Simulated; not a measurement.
CH5GaSe (SMILES C[Se][GaH2])

Input

```
crystal:
  periodic: [false, false, false]
  atoms:
    - {symbol: C, position_ang: [-0.885491, 1.131364, -0.188695]}
    - {symbol: Ga, position_ang: [1.166728, -1.396588, 0.232142]}
    - {symbol: Se, position_ang: [1.057536, 0.873917, -0.162330]}
    - {symbol: H, position_ang: [-1.172542, 1.533599, -1.168601]}
    - {symbol: H, position_ang: [-1.154152, 1.849456, 0.596514]}
    - {symbol: H, position_ang: [-1.407757, 0.182293, -0.013385]}
    - {symbol: H, position_ang: [2.594900, -2.023504, 0.327013]}
    - {symbol: H, position_ang: [-0.199212, -2.150546, 0.377342]}
basis:
  gaussian:
    orbitals: def2-TZVPD
magnetization:
  spin_polarized: false
hamiltonian:
  xc: {name: PBE0}
output:
  forces: true
  orbitals: {seedname: orbitals}
```

Command:

```sh
dft run input.yaml --threads 2 --pin off --max-ram 5220MiB --events-out events.jsonl --progress --plain --runs-dir runs
```

Geometry: PBE0-D4/def2-SVP.

All numbers below come from an electronic-structure code, isolated molecule in a Gaussian basis; Kohn-Sham density functional theory, functional PBE0.

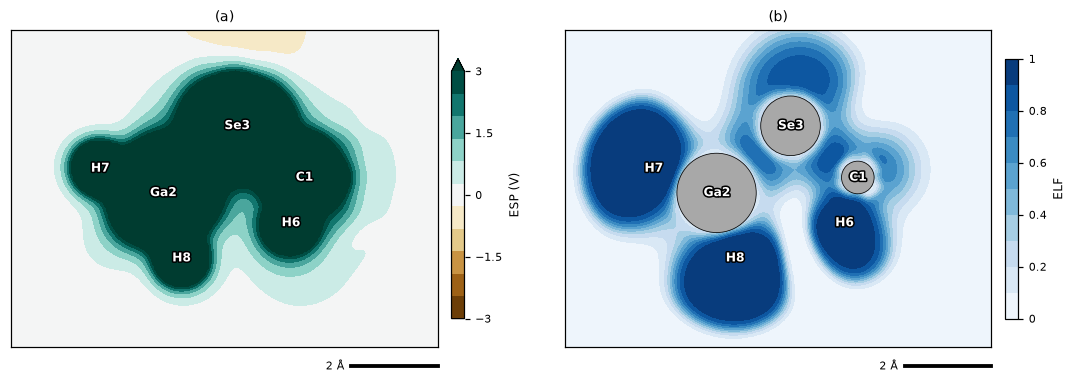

Figure 1. (a) electrostatic potential; (b) ELF on the plane of atoms Se3, Ga2 and H7. Grey discs cover the atomic cores in the ELF map.

> What does the map show?

The section cuts through C, Ga, Se and H sites. C–Se (1.96 Å): the ELF peaks at about 0.90 between the atoms, as expected for localised, covalent bonding. Ga–Se (2.31 Å): the ELF peaks at about 0.80 in the valence shell of Se, 1.1 Å from its nucleus, and is about 0.75 at the midpoint. C–H (1.10 Å): the ELF climbs to about 1 towards the hydrogen, as it does in any bond to H; a covalent bond by its length. Ga–H (1.56 Å): the ELF climbs to about 1 towards the hydrogen. The ELF also peaks beside Se3, away from the bonds: lone-pair regions. In this plane, outside the dense part of the molecule, the potential is most negative (−0.5 V) near Se3.

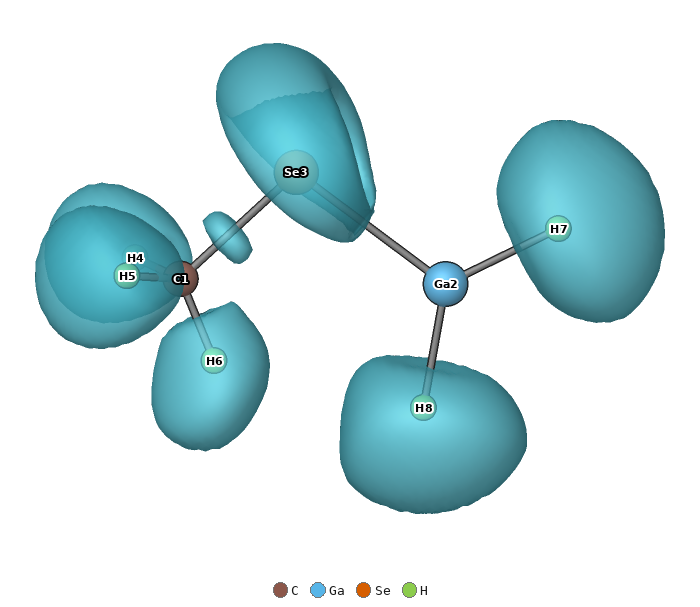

Figure 2. Isosurface of the electron localisation function at 0.8 (cyan), seen across its widest extent. Only the valence region is drawn (cores and ρ < 0.01 e/Å³ removed).

> What do the ELF domains correspond to?

The surface consists of one region between bonded C–Se atoms (shared pairs), five regions around hydrogen nuclei and one region wrapped around Se (its valence shell).

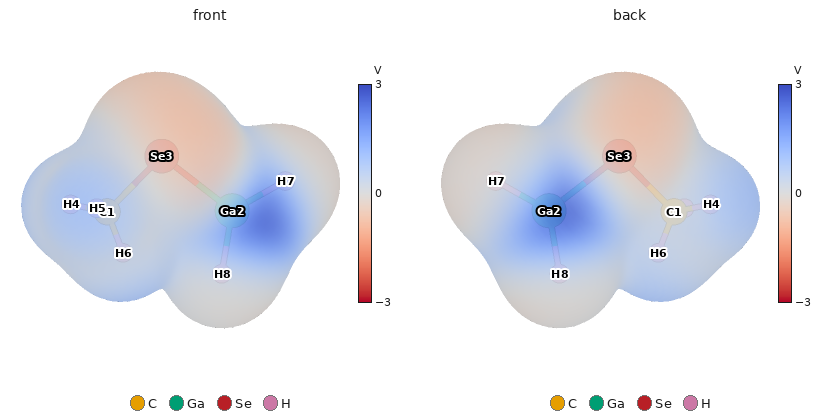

Figure 3. The electrostatic potential painted on the density surface at 0.002 e/bohr³, seen from the front and from behind; the colour scale runs from red (negative) to blue (positive).

> Describe the electrostatic potential map.

The most negative region (about −0.7 V) lies over Se3, the most positive (about +2.4 V) over Ga2.

> How polar is the molecule by this calculation?

Its dipole moment is 1.34 D.

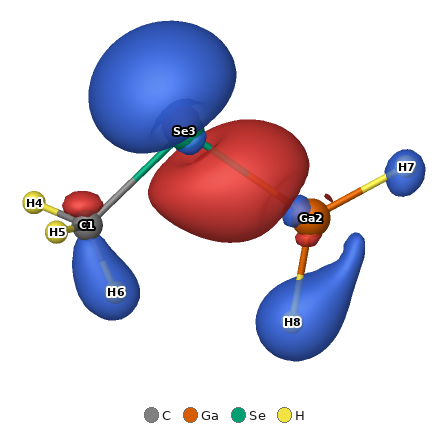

Figure 4. The HOMO−1 at ±0.15 Å⁻³ᐟ² (red and blue are the two phases), seen at a tilt.

> What is the character of this orbital?

It lies mainly on Se3 (about 60 %), Ga2 (about 20 %) and H8 (about 10 %). Its energy is −7.82 eV.

The run behind this (8 atoms in its input) took 9.9 s of wall time on 2 threads of Arm Neoverse V1. The host was shared, so the time is rough. The program was a development build.
